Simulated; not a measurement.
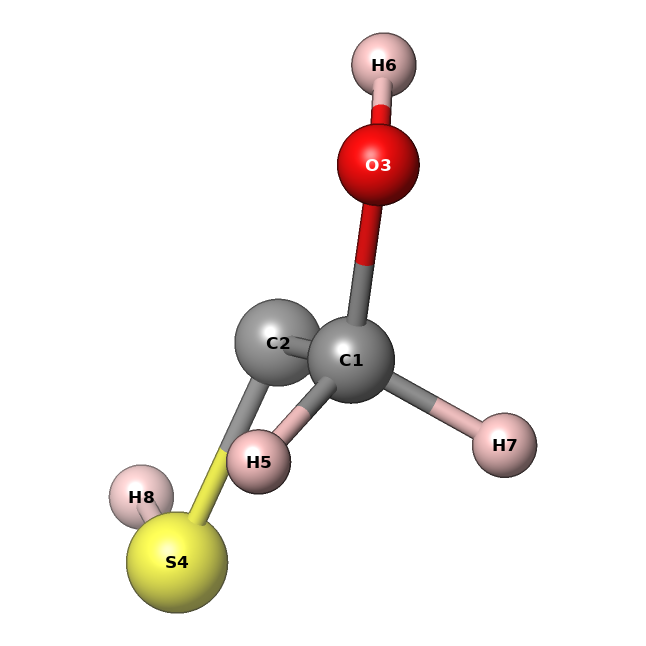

C2 lies behind C1. The molecule seen a little off the C1–C2 bond, C1 in front. Depth is shown by fading: the farther an atom, the more it takes the colour of the background. The geometry was computed by an optimisation with PBE-D4/def2-SVP. No frequency run is at hand to confirm it as a minimum.

What is the torsion angle O3–C1–C2–S4? The sign is positive where the front bond must turn clockwise to cover the back bond.

−163°, antiperiplanar (anti).

Cost: the calculation behind this (8 atoms in its input) took 28 s (wall time) on 2 threads of Arm Neoverse V2. The host was shared, so the time is rough. The program was a development build.
